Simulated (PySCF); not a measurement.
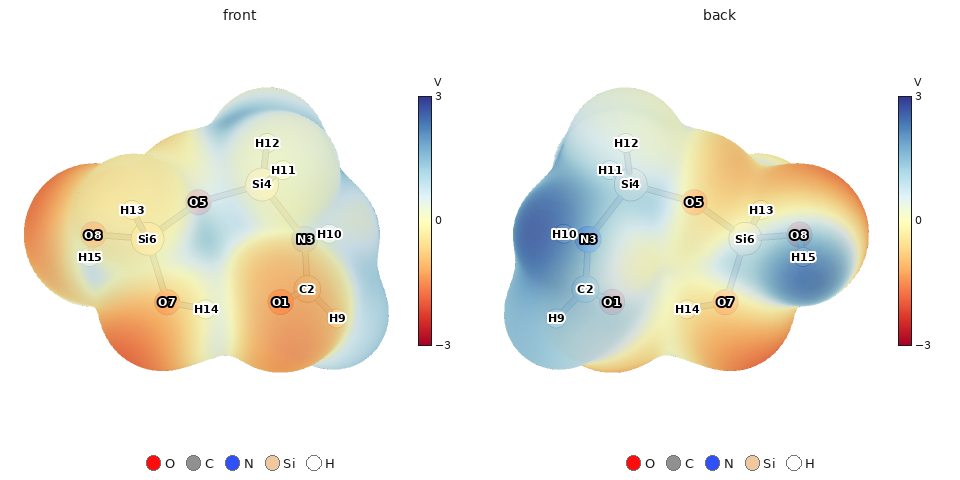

The picture shows: CH7NO4Si2 (SMILES O=CN[SiH2]O[SiH](O)O). The electrostatic potential painted on the density surface at 0.002 e/bohr³, seen from the front and from behind; the colour scale runs from red (negative) to blue (positive).

Geometry: GFN2-xTB.

All numbers below come from PBE0/pcSseg-1, SCF density, gas phase, non-relativistic in PySCF 2.14.0.

The calculation's input:

```
{"job": {"kind": "nmr", "xc": "PBE0", "basis": "pcSseg-1"}, "charge": 0, "multiplicity": 1}
O      1.482331    -1.480114     0.134630
C      2.131406    -0.589859    -0.371666
N      1.874214     0.711511    -0.222044
Si     0.548215     1.320426     0.790525
O     -0.860106     0.760655     0.304894
Si    -1.931920    -0.492097     0.158811
O     -1.166789    -1.765372    -0.456795
O     -3.138492    -0.034263    -0.805306
H      3.005609    -0.812090    -1.013349
H      2.490279     1.350254    -0.697468
H      0.850299     0.910594     2.154691
H      0.554087     2.747368     0.495335
H     -2.548484    -0.662599     1.455630
H     -0.247615    -1.916122    -0.194615
H     -3.047450    -0.040301    -1.755185
```

Launched as:

```sh
OMP_NUM_THREADS=1 python probes_run.py task.json out
```

Question: Which sites attract a positive test charge, and which a negative one?

Answer: A positive charge is drawn to the negative regions and a negative charge to the positive ones. The most negative region (about −1.7 V) lies over O7, the most positive (about +2.6 V) over H10. O7 is a likely acceptor of a hydrogen bond.

Question: What dipole moment does the calculation give?

Answer: Its dipole moment is 5.03 D.

The PBE0/pcSseg-1 NMR shielding run behind this (15 atoms in its input) took 44 s of wall time on one thread of Arm Neoverse V1, with a peak memory of 0.83 GiB. The host was shared with other jobs, which can slow a run.
